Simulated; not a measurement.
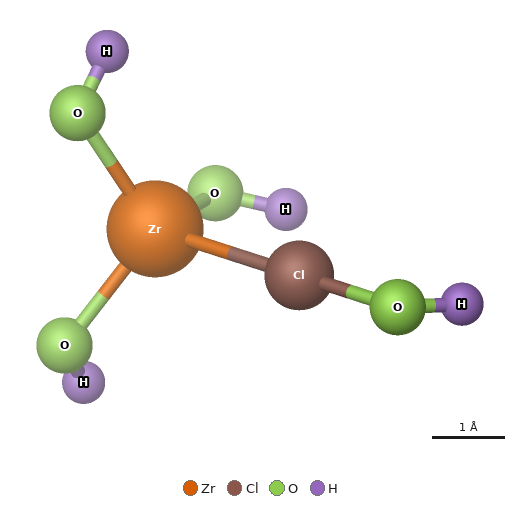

Fig. 1: The input geometry (ball-and-stick view, seen at a tilt). Sticks mark near contacts.

# Geometry relaxation of ZrH$_{4}$ClO$_{4}$

System: ZrH$_{4}$ClO$_{4}$, multiplicity 2.
Method: UKS PBE/def2-SVP.

The input holds or restrains some coordinates. It belongs to a series of runs on one base structure; here: pulled along the bonds that form and break, towards end B.

### Output
```
The last accepted step is kept in [file] (removed where the run ends without a failure and the disk answers)
Engine: dft, aarch64-unknown-linux-gnu
Functional definition: PBE
  parameter kappa = 0.804
  parameter beta = 0.06672455060314922
  exchange = pbe_x(kappa = kappa, mu = beta*pi^2/3)
  correlation = pbe_c(beta = beta)
1277 factors; their error is unknown
mean field evaluation 1: about -22011.0490 eV, gradient 8.0e1 eV
mean field evaluation 2: about -21500.5139 eV, gradient 2.9e2 eV
mean field evaluation 4: about -21923.9621 eV, gradient 1.2e2 eV
mean field evaluation 8: about -22035.4890 eV, gradient 3.4e0 eV
mean field evaluation 16: about -22035.5197 eV, gradient 3.0e-2 eV
mean field -22035.51972493 eV, -809.7904136794 hartree, gradient 4.7e-5 eV, S^2 0.754107; 1 other end points of the search recorded, 0 dependent functions left out
the calculation of the forces begins
reference -22035.51981182 eV, -809.7904168727 hartree; 33, 32 occupied and 92, 93 virtual orbitals, 1277 factors
relax step   1: F+E_penalty+E_count = -22035.51972493 eV  Δ(F+E_penalty+E_count) = +0.000e0 eV  max|allowed force component| = 3.867e0 eV/Å  E_restraint = 14.88750000 eV  max|allowed force component, restraints' pulls added| = 3.363e1 eV/Å  Δτ_max = 0.0000 Å  (55 SCF iters, accepted)
  distance Cl 1 - O 8 = 1.8900 Å
  distance Zr 0 - Cl 1 = 2.7700 Å
these checks for a lower state are left out or cut short: starts, cluster_reference, orbital_swaps, neighbouring_geometries, increment
1277 factors; their error is unknown
mean field evaluation 32: about -22035.1879 eV, gradient 1.0e-1 eV
mean field -22035.18804157 eV, -809.7782245408 hartree, gradient 2.6e-5 eV, S^2 0.753459; 0 other end points of the search recorded, 0 dependent functions left out
[... from here on the field's lines of each further geometry are left out, up to the last ...]
relax step   2: F+E_penalty+E_count = -22035.18804157 eV  Δ(F+E_penalty+E_count) = +3.317e-1 eV  max|allowed force component| = 3.194e0 eV/Å  E_restraint = 5.60622058 eV  max|allowed force component, restraints' pulls added| = 1.932e1 eV/Å  Δτ_max = 0.1949 Å  (40 SCF iters, accepted)
relax step   3: F+E_penalty+E_count = -22034.75705710 eV  Δ(F+E_penalty+E_count) = +4.310e-1 eV  max|allowed force component| = 4.318e0 eV/Å  E_restraint = 0.81798757 eV  max|allowed force component, restraints' pulls added| = 6.592e0 eV/Å  Δτ_max = 0.1928 Å  (41 SCF iters, accepted)
relax step   4: F+E_penalty+E_count = -22034.87489363 eV  Δ(F+E_penalty+E_count) = -1.178e-1 eV  max|allowed force component| = 2.841e0 eV/Å  E_restraint = 0.09361950 eV  max|allowed force component, restraints' pulls added| = 1.656e0 eV/Å  Δτ_max = 0.1905 Å  (42 SCF iters, accepted)
relax step   5: F+E_penalty+E_count = -22035.08479199 eV  Δ(F+E_penalty+E_count) = -2.099e-1 eV  max|allowed force component| = 2.484e0 eV/Å  E_restraint = 0.12283412 eV  max|allowed force component, restraints' pulls added| = 5.420e-1 eV/Å  Δτ_max = 0.2000 Å  (40 SCF iters, accepted)
relax step   6: F+E_penalty+E_count = -22035.19045241 eV  Δ(F+E_penalty+E_count) = -1.057e-1 eV  max|allowed force component| = 2.237e0 eV/Å  E_restraint = 0.17344922 eV  max|allowed force component, restraints' pulls added| = 1.266e0 eV/Å  Δτ_max = 0.1951 Å  (40 SCF iters, accepted)
relax step   7: F+E_penalty+E_count = -22035.23227414 eV  Δ(F+E_penalty+E_count) = -4.182e-2 eV  max|allowed force component| = 2.795e0 eV/Å  E_restraint = 0.09759636 eV  max|allowed force component, restraints' pulls added| = 1.802e-1 eV/Å  Δτ_max = 0.1993 Å  (41 SCF iters, accepted)
relax step   8: F+E_penalty+E_count = -22035.27592542 eV  Δ(F+E_penalty+E_count) = -4.365e-2 eV  max|allowed force component| = 2.749e0 eV/Å  E_restraint = 0.10246543 eV  max|allowed force component, restraints' pulls added| = 8.742e-2 eV/Å  Δτ_max = 0.1996 Å  (41 SCF iters, accepted)
relax step   9: F+E_penalty+E_count = -22035.07886649 eV  Δ(F+E_penalty+E_count) = +1.971e-1 eV  max|allowed force component| = 2.946e0 eV/Å  E_restraint = 0.10539177 eV  max|allowed force component, restraints' pulls added| = 2.946e0 eV/Å  Δτ_max = 0.1947 Å  (41 SCF iters, rejected (line search))
the calculation of the forces begins
reference -22035.28022110 eV, -809.7816120761 hartree; 33, 32 occupied and 92, 93 virtual orbitals, 1277 factors
relax step  10: F+E_penalty+E_count = -22035.28013779 eV  Δ(F+E_penalty+E_count) = -4.212e-3 eV  max|allowed force component| = 2.778e0 eV/Å  E_restraint = 0.10327391 eV  max|allowed force component, restraints' pulls added| = 1.037e-1 eV/Å  Δτ_max = 0.0544 Å  (35 SCF iters, accepted)
  distance Cl 1 - O 8 = 1.6722 Å
  distance Zr 0 - Cl 1 = 3.7089 Å
```

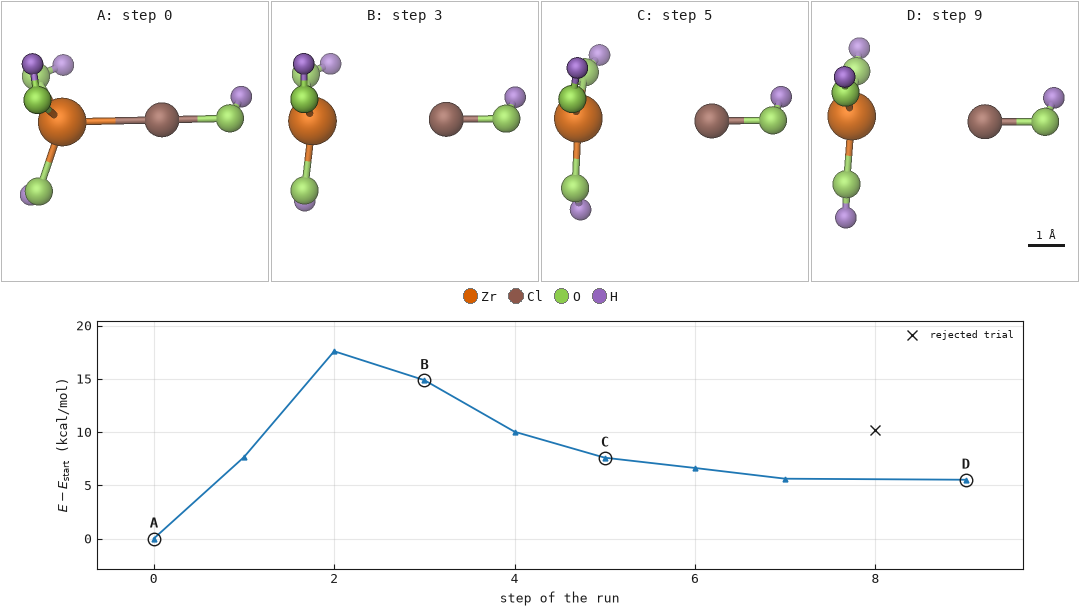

Fig. 2: Frames of the restrained relaxation (ball-and-stick view, seen at a tilt) above the curves, on which the letters mark them (the first geometry is step 0 here and step 1 in the log).

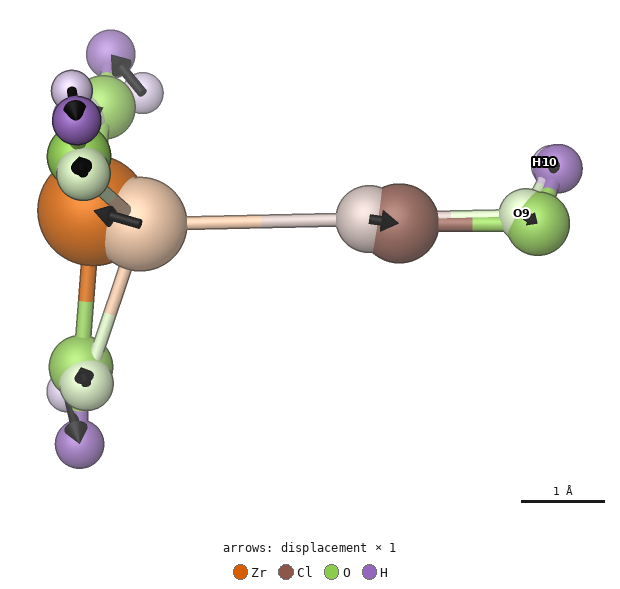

Fig. 3: Start (faint) and end (solid) with the displacements as black arrows, at true length (ball-and-stick view, seen at a tilt). The two geometries are laid on each other by the best rigid fit. After 9 geometry steps the energy has risen by 5.53 kcal/mol. Largest force component: 3.9 eV/Å at the start, 2.8 eV/Å at the end. The line search rejected the trial step at point 8 (counted from 0) and went back. The largest move after the best rigid fit is that of H6, 0.83 Å. By element the largest moves are H 0.83 Å, Zr 0.63 Å, O 0.39 Å, Cl 0.37 Å. Among the contacts that change: Zr1–Cl2 2.770 → 3.709 Å, Cl2–O9 1.890 → 1.672 Å, Zr1–O3 2.070 → 1.931 Å, O3–H4 1.010 → 0.969 Å. Bonds break: Zr1–Cl2 (2.77 → 3.71 Å). Among the angles that change: Zr1–O7–H8 109.5° → 177.8°, Zr1–O5–H6 109.5° → 173.6°, Zr1–O3–H4 109.5° → 172.3°. (Atoms are counted from 1 in the order of the input.)

```
1277 factors; their error is unknown
mean field -22035.28013779 eV, -809.7816090144 hartree, gradient 2.2e-5 eV, S^2 0.752062; 2 other end points of the search recorded, 0 dependent functions left out
the calculation of the forces begins
reference -22035.28022110 eV, -809.7816120761 hartree; 33, 32 occupied and 92, 93 virtual orbitals, 1277 factors
Total energy: -22035.28022110 eV, -809.7816120761 hartree
Atom 0 at    -0.148247    -0.233025    -0.563480 Å, force     0.007189     0.031752     0.305631 eV/Å
Atom 1 at    -0.032757     0.045582     3.133129 Å, force    -0.038410    -0.089692    -2.778369 eV/Å
Atom 2 at     1.775419    -0.270180    -0.730497 Å, force     0.070415    -0.049334     0.029889 eV/Å
Atom 3 at     2.734517    -0.403008    -0.753984 Å, force    -0.103722     0.048153    -0.018570 eV/Å
Atom 4 at    -1.093305     1.440951    -0.743500 Å, force    -0.078472     0.069234     0.020992 eV/Å
Atom 5 at    -1.647440     2.235045    -0.776263 Å, force     0.094559    -0.091365    -0.015547 eV/Å
Atom 6 at    -1.137652    -1.882037    -0.406712 Å, force    -0.001652    -0.032704     0.014725 eV/Å
Atom 7 at    -1.610103    -2.719621    -0.302722 Å, force     0.017484     0.048062    -0.020318 eV/Å
Atom 8 at    -0.009038     0.089778     4.804605 Å, force     0.013144     0.027015     2.461695 eV/Å
Atom 9 at    -0.437794    -0.753084     5.064024 Å, force     0.019466     0.038878    -0.000129 eV/Å
Dipole moment:    -0.181671    -0.378858    -0.316949 e Å
```

### Trajectory as extended XYZ (Å, eV, eV/Å), 10 frames, from step=1 to step=10
```
10
Properties=species:S:1:pos:R:3:forces:R:3 step=1 energy=-22035.51972
Zr    0.0000    0.0000    0.0000    0.2242   0.2663  -0.9024
Cl    0.0000    0.0000    2.7700   -0.1198  -0.1760  -3.8672
O     1.9520    0.0000   -0.6893   -1.8283  -1.3866   0.7148
H     2.2684   -0.9521   -0.8060   -0.2109   1.2894   0.0484
O    -0.9750    1.6891   -0.6893   -0.2841  -2.3067   0.5592
H    -1.9328    1.4584   -0.9117    1.1974   0.5194   0.1877
O    -0.9750   -1.6891   -0.6893    0.4746   1.2927   2.1190
H    -1.4296   -2.1548    0.0831    0.4534   0.3598  -1.1153
O     0.0000    0.0000    4.6600   -0.3515  -0.5513   2.9813
H    -0.5144   -0.8011    4.9971    0.4450   0.6928  -0.7256
10
Properties=species:S:1:pos:R:3:forces:R:3 step=2 energy=-22035.18804
Zr    0.0016    0.0018   -0.1949    0.0659   0.0103   0.0590
Cl   -0.0010   -0.0014    2.9353   -0.1204  -0.1801  -3.1943
O     1.9406   -0.0085   -0.6871   -0.8031  -1.0087   0.1985
H     2.2680   -0.9444   -0.8062   -0.0082   0.9149   0.0105
O    -0.9766    1.6746   -0.6879   -0.4477  -1.2291   0.0537
H    -1.9263    1.4625   -0.9112    0.7469   0.5028   0.1236
O    -0.9723   -1.6819   -0.6791    0.1440   0.5905   1.2937
H    -1.4267   -2.1522    0.0769    0.3214   0.2471  -0.8161
O    -0.0003   -0.0005    4.6860   -0.1937  -0.3054   2.8238
H    -0.5134   -0.7995    4.9928    0.2948   0.4578  -0.5525
10
Properties=species:S:1:pos:R:3:forces:R:3 step=3 energy=-22034.75706
Zr    0.0016   -0.0004   -0.3877   -0.0588  -0.1518   0.3116
Cl   -0.0036   -0.0050    3.1022    0.0001   0.0025  -4.3184
O     1.9383   -0.0199   -0.6926   -0.0017  -0.4145  -0.0314
H     2.2767   -0.9358   -0.8081    0.2625   0.3257  -0.0133
O    -0.9845    1.6658   -0.6966   -0.3212  -0.2201  -0.1197
H    -1.9247    1.4757   -0.9112    0.1019   0.4188   0.0441
O    -0.9735   -1.6806   -0.6704   -0.0648   0.0330   0.6160
H    -1.4244   -2.1513    0.0680    0.0919   0.0254  -0.4358
O     0.0000   -0.0001    4.7318   -0.0985  -0.1555   3.9275
H    -0.5124   -0.7980    4.9894    0.0887   0.1365   0.0194
10
Properties=species:S:1:pos:R:3:forces:R:3 step=4 energy=-22034.87489
Zr   -0.0121   -0.0483   -0.5468    0.0915   0.0948   0.0236
Cl   -0.0210   -0.0122    3.1686   -0.0471  -0.0747  -2.8410
O     1.9498   -0.0290   -0.7767   -0.0254  -0.9154   0.0972
H     2.4279   -0.9023   -0.7731   -0.2145   0.8589  -0.0453
O    -0.9726    1.6586   -0.8072   -1.5919  -0.5111   0.1272
H    -1.9881    1.6153   -0.7982    1.6557   0.2981  -0.0546
O    -0.9843   -1.7485   -0.6900    0.0766   0.2559   0.4964
H    -1.4892   -2.2109    0.0084    0.0151  -0.0688  -0.2946
O    -0.0066    0.0107    4.8372    0.1254   0.2010   2.5123
H    -0.5101   -0.7831    5.1023   -0.0853  -0.1386  -0.0212
10
Properties=species:S:1:pos:R:3:forces:R:3 step=5 energy=-22035.08479
Zr   -0.0391   -0.0582   -0.6407   -0.1462  -0.4103   0.3069
Cl   -0.0112   -0.1697    3.0765    0.0704  -0.2176  -2.4842
O     1.9209   -0.0493   -0.7596   -0.0865  -0.2617  -0.0566
H     2.5219   -0.8223   -0.7592   -0.0558   0.3028   0.0327
O    -0.9805    1.6611   -0.7788   -0.3641  -0.1993  -0.0024
H    -1.9516    1.8090   -0.7647    0.4468   0.0963   0.0200
O    -0.9962   -1.7615   -0.5161    0.0911   0.3229   0.3404
H    -1.5052   -2.3669    0.0548    0.1244   0.1050  -0.3249
O    -0.0751    0.0645    4.7393   -0.0490   0.3298   2.1441
H    -0.4903   -0.7563    5.0730   -0.0311  -0.0680   0.0239
10
Properties=species:S:1:pos:R:3:forces:R:3 step=6 energy=-22035.19045
Zr   -0.0712   -0.1453   -0.6604    0.0100   0.1879   0.2777
Cl   -0.0665    0.0150    3.0464   -0.0164  -0.0578  -2.2370
O     1.8748   -0.0561   -0.8311    0.6232  -0.8324   0.2399
H     2.6020   -0.7173   -0.6760   -0.7020   0.7565  -0.2127
O    -0.9460    1.6020   -0.7881   -0.7733  -0.0128   0.1489
H    -1.8709    1.9211   -0.6437    0.7884  -0.1655  -0.1432
O    -1.0216   -1.8173   -0.4413   -0.2974  -0.2832   0.3971
H    -1.5781   -2.5026   -0.0165    0.3399   0.3647  -0.3643
O    -0.0365    0.0455    4.7430   -0.1301  -0.2446   1.9942
H    -0.4922   -0.7946    4.9923    0.1577   0.2871  -0.1006
10
Properties=species:S:1:pos:R:3:forces:R:3 step=7 energy=-22035.23227
Zr   -0.1021   -0.1880   -0.6101   -0.0935  -0.0781   0.2959
Cl   -0.0499    0.0326    3.0944    0.0012  -0.0712  -2.7949
O     1.8247   -0.1624   -0.7850    0.1611  -0.1008   0.0396
H     2.7054   -0.5646   -0.7347   -0.0395   0.0869  -0.0366
O    -1.0070    1.5142   -0.7799   -0.1802   0.0953   0.0501
H    -1.7841    2.0902   -0.7034    0.1285  -0.0128  -0.0485
O    -1.0835   -1.8349   -0.3905   -0.0424  -0.0459   0.0896
H    -1.6037   -2.6151   -0.1479    0.0622   0.0703  -0.0791
O    -0.0480    0.0647    4.7643    0.0328   0.1214   2.4736
H    -0.4581   -0.7865    5.0174   -0.0303  -0.0651   0.0102
10
Properties=species:S:1:pos:R:3:forces:R:3 step=8 energy=-22035.27593
Zr   -0.1510   -0.2348   -0.5886    0.0305   0.0721   0.3766
Cl   -0.0098    0.0656    3.1067    0.0159  -0.0590  -2.7485
O     1.7752   -0.2632   -0.7163    0.0593  -0.0631  -0.0224
H     2.7304   -0.4185   -0.7305   -0.0625   0.0529  -0.0018
O    -1.0922    1.4440   -0.7318   -0.0874   0.0695  -0.0201
H    -1.6528    2.2335   -0.7489    0.0847  -0.0685  -0.0039
O    -1.1375   -1.8790   -0.3908    0.0255   0.0068  -0.0268
H    -1.6018   -2.7160   -0.2663   -0.0366  -0.0415   0.0024
O    -0.0305    0.0895    4.7785   -0.0301   0.0275   2.4153
H    -0.4363   -0.7708    5.0126    0.0006   0.0033   0.0291
10
Properties=species:S:1:pos:R:3:forces:R:3 step=9 energy=-22035.07887 accepted=F
Zr   -0.1941   -0.2779   -0.5522    0.1011   0.0066   0.4403
Cl   -0.0016    0.0784    3.1359   -0.0260  -0.0665  -2.7578
O     1.7287   -0.3447   -0.6763    2.3398   0.2294  -0.2138
H     2.7445   -0.2677   -0.7444   -2.3453  -0.1971   0.1703
O    -1.1591    1.3821   -0.7057   -1.0322   2.9457  -0.3823
H    -1.5151    2.3564   -0.8112    1.0129  -2.8651   0.3297
O    -1.1832   -1.9255   -0.4004   -0.2994  -0.6307  -0.0470
H    -1.6085   -2.8060   -0.3759    0.2439   0.5485   0.0113
O     0.0034    0.1037    4.8090   -0.0244  -0.0332   2.4196
H    -0.4214   -0.7482    5.0459    0.0296   0.0622   0.0296
10
Properties=species:S:1:pos:R:3:forces:R:3 step=10 energy=-22035.28014
Zr   -0.1482   -0.2330   -0.5635    0.0072   0.0318   0.3056
Cl   -0.0328    0.0456    3.1331   -0.0384  -0.0897  -2.7784
O     1.7754   -0.2702   -0.7305    0.0704  -0.0493   0.0299
H     2.7345   -0.4030   -0.7540   -0.1037   0.0482  -0.0186
O    -1.0933    1.4410   -0.7435   -0.0785   0.0692   0.0210
H    -1.6474    2.2350   -0.7763    0.0946  -0.0914  -0.0155
O    -1.1377   -1.8820   -0.4067   -0.0017  -0.0327   0.0147
H    -1.6101   -2.7196   -0.3027    0.0175   0.0481  -0.0203
O    -0.0090    0.0898    4.8046    0.0131   0.0270   2.4617
H    -0.4378   -0.7531    5.0640    0.0195   0.0389  -0.0001
```

The run was set up as follows.

### The input
```yaml
crystal:
  periodic: [false, false, false]
  atoms:
    - { symbol: Zr, position_ang: [0.0, 0.0, 0.0] }
    - { symbol: Cl, position_ang: [0.0, 0.0, 2.77] }
    - { symbol: O, position_ang: [1.952, 0.0, -0.6893] }
    - { symbol: H, position_ang: [2.2684, -0.9521, -0.806] }
    - { symbol: O, position_ang: [-0.975, 1.6891, -0.6893] }
    - { symbol: H, position_ang: [-1.9328, 1.4584, -0.9117] }
    - { symbol: O, position_ang: [-0.975, -1.6891, -0.6893] }
    - { symbol: H, position_ang: [-1.4296, -2.1548, 0.0831] }
    - { symbol: O, position_ang: [0.0, 0.0, 4.66] }
    - { symbol: H, position_ang: [-0.5144, -0.8011, 4.9971] }
magnetization:
  spin_polarized: true
  initial_magnetization: 1
basis:
  gaussian: { orbitals: def2-SVP }
hamiltonian:
  xc: pbe
relax:
  f_tol: 0.15
  max_steps: 25
  restrain:
    - { distance: [1, 8], at: 1.59, k: 30.0 }
    - { distance: [0, 1], at: 3.72, k: 30.0 }
```

Command:
```bash
dft run input.yaml --threads 4 --pin off --max-ram 5120MiB --backend cpu --events-out ev --progress --plain --runs-dir out
```

### Summary

```json
{"quantity": "outcome", "value": "converged under the restraints of the input"}
{"quantity": "total energy", "value": "−22035.2802 eV"}
{"quantity": "mean-field energy", "value": "−22035.2802 eV"}
{"quantity": "⟨S²⟩", "value": "0.752"}
{"quantity": "largest force (length of the vector) at the end, held atoms and coordinates included", "value": "2.780 eV/Å"}
{"quantity": "hardware", "value": "4 threads of Arm Neoverse V2, 24 GiB of memory available, shared host"}
{"quantity": "wall time", "value": "27 s (CPU time 1.7 min)"}
{"quantity": "peak memory", "value": "0.23 GiB"}
```
